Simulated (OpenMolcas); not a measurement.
# Single-point calculation, with input and output: C2H8Cl2MnN2 (part 1 of 2)

C2H8Cl2MnN2 (Mn(en)Cl2), multiplicity 4, SMILES [Cl][Mn]1([Cl])<-[NH2]CC[NH2]->1, computed with NEVPT2/ANO-RCC-VDZ, DKH2 (OpenMolcas 26.06).

The geometry is that of the parent species in another charge or spin state. The geometry comes from this level: GFN2-xTB.

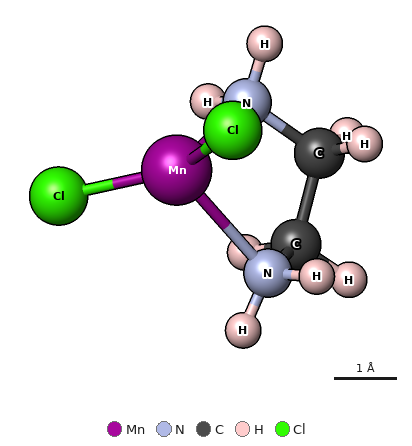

**Figure 1.** The input geometry (ball-and-stick view, seen at a tilt). Sticks mark near contacts. Bond lengths as drawn: Cl–Mn 2.12 Å, C–C 1.53 Å, C–H 1.09 to 1.10 Å, C–N 1.47 Å, H–N 1.02 Å and Mn–N 2.39 Å.

Results in brief

| quantity | value |
| --- | --- |
| outcome | converged |
| total energy | −2269.276863 hartree |
| basis functions | 105 |
| hardware | 1 thread of Arm Neoverse V1, 24 GiB of memory available, shared host |
| wall time | 14 s |
| peak memory | 0.16 GiB |

Input
```
>>> EXPORT MOLCAS_PRINT=2

&GATEWAY
 COORD
 15
 angstrom
 Mn      -1.639650      -0.002860      -1.149880
 N       -0.939290       0.048120       1.139560
 C        0.472830      -0.356820       1.159000
 C        1.250800       0.357660       0.048810
 N        0.751270      -0.046770      -1.271920
 H       -1.026230       1.012070       1.463290
 H       -1.479310      -0.542600       1.768340
 H        0.947170      -0.133260       2.124840
 H        0.513230      -1.436470       0.987210
 H        1.104920       1.437060       0.145440
 H        2.319510       0.132890       0.164930
 H        1.028660      -1.009780      -1.465400
 H        1.156240       0.546420      -1.993700
 Cl      -2.237250       1.989210      -1.551470
 Cl      -2.222910      -1.994880      -1.569050
 BASIS
 ANO-RCC-VDZ
 GROUP
 NoSym
 RICD

&SEWARD

&RASSCF
 FILEORB
 $CurrDir/step2.RasOrb
 SPIN
 4
 NACTEL
 5 0 0
 INACTIVE
 44
 RAS2
 5
 ORBLISTING
 Nothing

&CASPT2
 SC-NEVPT2
```

Run as:
```bash
export MOLCAS_MEM=1860
pymolcas step8.input > step8.log
```

The program's output
```
--- Start Module: gateway ---

                                              &GATEWAY

                       available to each process: 1.9 GB of memory, 1 thread

++    Symmetry information:
      ---------------------

                    Character Table for C1

                             E
                    a        1  x, y, xy, Rz, z, xz, Ry, yz, Rx, I
--

++    Basis set information:
      ----------------------

      Basis set label: MN.ANO-RCC...5S4P2D.

      Electronic valence basis set:
      ------------------
      Associated Effective Charge  25.000000 au
      Associated Actual Charge     25.000000 au
      Nuclear Model: Point charge

      Shell  nPrim  nBasis  Cartesian Spherical Contaminant
         s      21       5        X
         p      15       4        X
         d      10       2                 X

      Basis set label: N.ANO-RCC...3S2P.

      Electronic valence basis set:
      ------------------
      Associated Effective Charge   7.000000 au
      Associated Actual Charge      7.000000 au
      Nuclear Model: Point charge

      Shell  nPrim  nBasis  Cartesian Spherical Contaminant
         s      14       3        X
         p       9       2        X

      Basis set label: C.ANO-RCC...3S2P.

      Electronic valence basis set:
      ------------------
      Associated Effective Charge   6.000000 au
      Associated Actual Charge      6.000000 au
      Nuclear Model: Point charge

      Shell  nPrim  nBasis  Cartesian Spherical Contaminant
         s      14       3        X
         p       9       2        X

      Basis set label: N.ANO-RCC...3S2P.

      Electronic valence basis set:
      ------------------
      Associated Effective Charge   7.000000 au
      Associated Actual Charge      7.000000 au
      Nuclear Model: Point charge

      Shell  nPrim  nBasis  Cartesian Spherical Contaminant
         s      14       3        X
         p       9       2        X

      Basis set label: H.ANO-RCC...2S.

      Electronic valence basis set:
      ------------------
      Associated Effective Charge   1.000000 au
      Associated Actual Charge      1.000000 au
      Nuclear Model: Point charge

      Shell  nPrim  nBasis  Cartesian Spherical Contaminant
         s       8       2        X

      Basis set label: CL.ANO-RCC...4S3P.

      Electronic valence basis set:
      ------------------
      Associated Effective Charge  17.000000 au
      Associated Actual Charge     17.000000 au
      Nuclear Model: Point charge

      Shell  nPrim  nBasis  Cartesian Spherical Contaminant
         s      17       4        X
         p      12       3        X
--

++    Molecular structure info:
      -------------------------

                    ************************************************
                    **** Cartesian Coordinates / bohr, angstrom ****
                    ************************************************

     Center  Label                x              y              z                     x              y              z
        1      MN1             -3.098489      -0.005405      -2.172958             -1.639650      -0.002860      -1.149880
        2      N2              -1.775001       0.090934       2.153456             -0.939290       0.048120       1.139560
        3      C3               0.893519      -0.674292       2.190193              0.472830      -0.356820       1.159000
        4      C4               2.363669       0.675879       0.092238              1.250800       0.357660       0.048810
        5      N5               1.419695      -0.088382      -2.403580              0.751270      -0.046770      -1.271920
        6      H6              -1.939294       1.912535       2.765217             -1.026230       1.012070       1.463290
        7      H7              -2.795491      -1.025365       3.341678             -1.479310      -0.542600       1.768340
        8      H8               1.789892      -0.251825       4.015366              0.947170      -0.133260       2.124840
        9      H9               0.969864      -2.714535       1.865557              0.513230      -1.436470       0.987210
       10      H10              2.087996       2.715650       0.274842              1.104920       1.437060       0.145440
       11      H11              4.383239       0.251126       0.311673              2.319510       0.132890       0.164930
       12      H12              1.943886      -1.908208      -2.769205              1.028660      -1.009780      -1.465400
       13      H13              2.184977       1.032584      -3.767547              1.156240       0.546420      -1.993700
       14      CL14            -4.227790       3.759062      -2.931853             -2.237250       1.989210      -1.551470
       15      CL15            -4.200691      -3.769777      -2.965075             -2.222910      -1.994880      -1.569050

                    ***************************************
                    *    InterNuclear Distances / bohr    *
                    ***************************************

               1 MN1           2 N2            3 C3            4 C4            5 N5            6 H6
    1 MN1      0.000000
    2 N2       4.525347        0.000000
    3 C3       5.951523        2.776314        0.000000
    4 C4       5.952347        4.660405        2.895811        0.000000
    5 N5       4.524827        5.568197        4.660783        2.775661        0.000000
    6 H6       5.422896        1.928594        3.879067        5.214368        6.480968        0.000000
    7 H7       5.616346        1.923381        3.880460        6.330090        7.187052        3.113943
    8 H8       7.890016        4.036416        2.076829        4.071952        6.431689        4.489337
    9 H9       6.340386        3.935457        2.067319        4.072132        5.032351        5.539166
   10 H10      6.347873        5.033992        4.072720        2.066399        3.934866        4.802710
   11 H11      7.887677        6.429754        4.069813        2.075386        4.033666        6.982448
   12 H12      5.422335        6.485312        5.217417        3.878347        1.928787        7.765757
   13 H13      5.615617        7.185152        6.330557        3.880349        1.924221        7.775663
   14 CL14     4.002805        6.732883        8.492219        7.880259        6.853903        6.411200
   15 CL15     4.001599        6.854810        7.880976        8.497167        6.742157        8.380861

               7 H7            8 H8            9 H9           10 H10          11 H11          12 H12
    7 H7       0.000000
    8 H8       4.698718        0.000000
    9 H9       4.382936        3.370321        0.000000
   10 H10      6.873800        4.783962        5.767798        0.000000
   11 H11      7.895855        4.549258        4.781299        3.367993        0.000000
   12 H12      7.783572        6.985536        4.804154        5.537783        4.483856        0.000000
   13 H13      8.920835        7.898071        6.873809        4.379843        4.699262        3.114975
   14 CL14     8.018692       10.028138        9.588441        7.159662        9.847634        8.380572
   15 CL15     7.020080        9.848331        7.154242        9.597156       10.029386        6.423366

              13 H13          14 CL14         15 CL15
   13 H13      0.000000
   14 CL14     7.018236        0.000000
   15 CL15     8.030155        7.528961        0.000000

                    *******************************************
                    *    InterNuclear Distances / angstrom    *
                    *******************************************

               1 MN1           2 N2            3 C3            4 C4            5 N5            6 H6
    1 MN1      0.000000
    2 N2       2.394711        0.000000
    3 C3       3.149410        1.469162        0.000000
    4 C4       3.149847        2.466180        1.532397        0.000000
    5 N5       2.394435        2.946563        2.466380        1.468816        0.000000
    6 H6       2.869673        1.020568        2.052714        2.759325        3.429580        0.000000
    7 H7       2.972042        1.017809        2.053451        3.349739        3.803224        1.647828
    8 H8       4.175217        2.135979        1.099011        2.154784        3.403503        2.375655
    9 H9       3.355188        2.082554        1.093978        2.154880        2.663005        2.931201
   10 H10      3.359150        2.663874        2.155191        1.093491        2.082241        2.541485
   11 H11      4.173979        3.402480        2.153652        1.098247        2.134524        3.694952
   12 H12      2.869376        3.431879        2.760938        2.052333        1.020670        4.109462
   13 H13      2.971656        3.802219        3.349986        2.053392        1.018254        4.114704
   14 CL14     2.118193        3.562888        4.493889        4.170053        3.626929        3.392661
   15 CL15     2.117555        3.627409        4.170433        4.496507        3.567796        4.434961

               7 H7            8 H8            9 H9           10 H10          11 H11          12 H12
    7 H7       0.000000
    8 H8       2.486455        0.000000
    9 H9       2.319350        1.783497        0.000000
   10 H10      3.637458        2.531564        3.052187        0.000000
   11 H11      4.178306        2.407364        2.530155        1.782265        0.000000
   12 H12      4.118889        3.696586        2.542249        2.930469        2.372755        0.000000
   13 H13      4.720703        4.179479        3.637463        2.317713        2.486742        1.648374
   14 CL14     4.243309        5.306662        5.073985        3.788730        5.211143        4.434807
   15 CL15     3.714866        5.211512        3.785862        5.078596        5.307322        3.399099

              13 H13          14 CL14         15 CL15
   13 H13      0.000000
   14 CL14     3.713891        0.000000
   15 CL15     4.249375        3.984155        0.000000

                    **************************************
                    *    Valence Bond Angles / degree    *
                    **************************************
                          Atom centers                 Phi
                      3 C3       2 N2       6 H6       109.76
                      3 C3       2 N2       7 H7       109.99
                      6 H6       2 N2       7 H7       107.88
                      2 N2       3 C3       4 C4       110.48
                      2 N2       3 C3       8 H8       111.74
                      2 N2       3 C3       9 H9       107.78
                      4 C4       3 C3       8 H8       108.83
                      4 C4       3 C3       9 H9       109.12
                      8 H8       3 C3       9 H9       108.83
                      3 C3       4 C4       5 N5       110.51
                      3 C3       4 C4      10 H10      109.18
                      3 C3       4 C4      11 H11      108.78
                      5 N5       4 C4      10 H10      107.81
                      5 N5       4 C4      11 H11      111.69
                     10 H10      4 C4      11 H11      108.81
                      4 C4       5 N5      12 H12      109.74
                      4 C4       5 N5      13 H13      109.98
                     12 H12      5 N5      13 H13      107.89

           ***************************************************************
           *              Valence Dihedral Angles / degree               *
           ***************************************************************
                    Atom centers                       Phi1     Phi2     Theta
           6 H6       2 N2       3 C3       8 H8        109.76   111.74    50.22
           6 H6       2 N2       3 C3       9 H9        109.76   107.78   169.75
           7 H7       2 N2       3 C3       8 H8        109.99   111.74   -68.32
           7 H7       2 N2       3 C3       9 H9        109.99   107.78    51.21
           4 C4       3 C3       2 N2       6 H6        110.48   109.76   -71.10
           4 C4       3 C3       2 N2       7 H7        110.48   109.99   170.36
           2 N2       3 C3       4 C4       5 N5        110.48   110.51   -63.94
           2 N2       3 C3       4 C4      10 H10       110.48   109.18    54.48
           2 N2       3 C3       4 C4      11 H11       110.48   108.78   173.10
           8 H8       3 C3       4 C4      10 H10       108.83   109.18   -68.55
           8 H8       3 C3       4 C4      11 H11       108.83   108.78    50.07
           9 H9       3 C3       4 C4      10 H10       109.12   109.18   172.81
           9 H9       3 C3       4 C4      11 H11       109.12   108.78   -68.57
           5 N5       4 C4       3 C3       8 H8        110.51   108.83   173.03
           5 N5       4 C4       3 C3       9 H9        110.51   109.12    54.40
           3 C3       4 C4       5 N5      12 H12       110.51   109.74   -71.28
           3 C3       4 C4       5 N5      13 H13       110.51   109.98   170.18
          10 H10      4 C4       5 N5      12 H12       107.81   109.74   169.48
          10 H10      4 C4       5 N5      13 H13       107.81   109.98    50.94
          11 H11      4 C4       5 N5      12 H12       111.69   109.74    49.98
          11 H11      4 C4       5 N5      13 H13       111.69   109.98   -68.56
--

            Nuclear Potential Energy            697.87207716 au

--- Stop Module: gateway /rc=_RC_ALL_IS_WELL_ ---
--- Module gateway spent 2 seconds ---

--- Start Module: seward ---

                                              &SEWARD

                       available to each process: 1.9 GB of memory, 1 thread

               SEWARD will generate:
                  Multipole Moment integrals up to order  2
                  Kinetic Energy integrals
                  Nuclear Attraction integrals (point charge)
                  One-Electron Hamiltonian integrals
                  Velocity integrals
                  Relativistic Douglas-Kroll-Hess integrals:
                    - Parametrization         : EXP
                    - DKH order of Hamiltonian: 2
                    - DKH order of Properties : 0
                         - multipole moment operators
                         - electric potential operators
                         - contact operators
                  Orbital angular momentum around ( -2.2826  -0.0033  -1.5984 )
                  Velocity quadrupole around ( -2.2826  -0.0033  -1.5984 )
                  Atomic mean-field integrals
                  RI decomposed two-electron repulsion integrals stored Cholesky style
                   - acCD auxiliary basis
                   - CD Threshold:   1.00E-04

                   Integrals are discarded if absolute value <: 1.00E-14
                   Integral cutoff threshold is set to       <: 1.00E-16

            Nuclear Potential Energy            697.87207716 au

      Basis set specifications :
      Symmetry species         a
      Basis functions          105

--- Stop Module: seward /rc=_RC_ALL_IS_WELL_ ---
--- Module seward spent 3 seconds ---

--- Start Module: rasscf ---

                                              &RASSCF

                       available to each process: 1.9 GB of memory, 1 thread

      Header of the ONEINT file:
      --------------------------

      OrdInt status: non-squared
```
